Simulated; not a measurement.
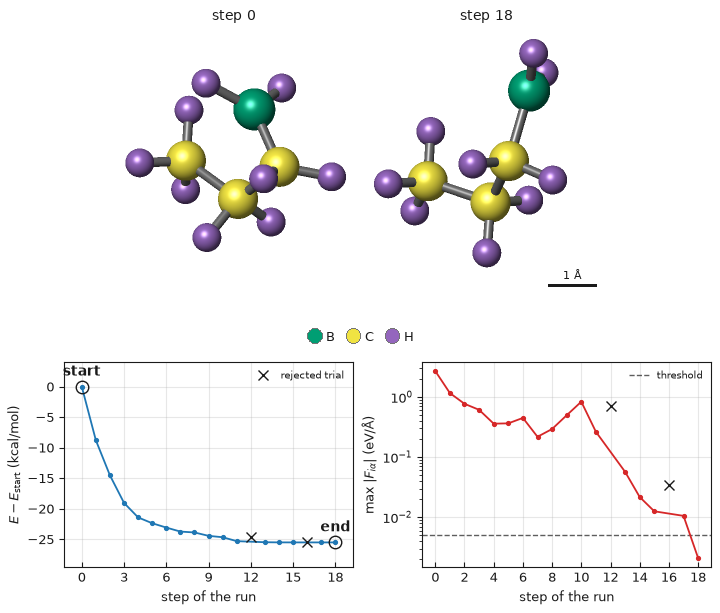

First and last geometry of a relaxation of C₃H₉B (started from a transition state, displaced along its imaginary mode), with the history of the run. Style: ball-and-stick. Shown from a free direction.

Method: RKS PBE0-D4/def2-TZVP.

Input
```yaml
crystal:
  periodic: [false, false, false]
  atoms:
    - {symbol: B, position_ang: [-0.794771, -0.544982, 0.748719]}
    - {symbol: C, position_ang: [0.772280, -0.738501, -0.793578]}
    - {symbol: H, position_ang: [-1.622132, -0.992708, -0.023969]}
    - {symbol: H, position_ang: [-0.074854, -1.301678, 1.378717]}
    - {symbol: C, position_ang: [-0.666608, 0.903586, 0.908518]}
    - {symbol: C, position_ang: [0.248337, 0.687173, -0.353266]}
    - {symbol: H, position_ang: [1.718388, -0.954863, -0.292455]}
    - {symbol: H, position_ang: [0.920900, -0.551102, -1.856507]}
    - {symbol: H, position_ang: [0.214854, -1.710363, -0.766193]}
    - {symbol: H, position_ang: [-0.132468, 1.311032, 1.782015]}
    - {symbol: H, position_ang: [-1.558934, 1.534347, 0.715278]}
    - {symbol: H, position_ang: [1.228949, 1.209724, -0.220576]}
    - {symbol: H, position_ang: [-0.253843, 1.148236, -1.226603]}
basis:
  gaussian: {orbitals: def2-TZVP}
hamiltonian: {xc: pbe0, dispersion: d4}
relax: {f_tol: 0.005, max_steps: 200}
```

> What do the curves and the structures tell?

It converged. Over 16 accepted moves (18 points after the start) the energy falls by 25.5 kcal/mol. The largest force component goes from 2.7 to 0.0021 eV/Å. The line search rejected the trial steps at points 12, 16 of the run, counted from 0. The atom that moves furthest after the best rigid fit is H4 (1.83 Å). Largest moves by element: H 1.83 Å, B 0.65 Å, C 0.52 Å. Near-neighbour distances that change, for instance: B1–C2 2.207 → 3.233 Å, B1–C6 1.955 → 2.635 Å, B1–C5 1.463 → 1.549 Å, C2–C6 1.581 → 1.519 Å. Among the angles between lasting bonds that change: B1–C5–C6 80.0° → 118.1°, B1–C5–H11 118.3° → 101.0°, C6–C2–H9 127.6° → 110.9°. Among other motions, groups turn about C5–C6 by about 55°, C2–C6 by about 25°. The run took of the order of 2.6 core-minutes on a shared host.

```csv
step,"E − E(0), kcal/mol","largest force component, eV/Å",note
0,0.00,2.7020,
1,-8.78,1.1640,
2,-14.53,0.7716,
3,-19.04,0.6129,
4,-21.41,0.3604,
5,-22.36,0.3648,
6,-23.07,0.4494,
7,-23.73,0.2181,
8,-23.87,0.2939,
9,-24.43,0.4977,
10,-24.66,0.8366,
11,-25.30,0.2638,
12,-24.63,0.7132,rejected
13,-25.47,0.0569,
14,-25.50,0.0217,
15,-25.50,0.0126,
16,-25.50,0.0350,rejected
17,-25.50,0.0105,
18,-25.50,0.0021,
```
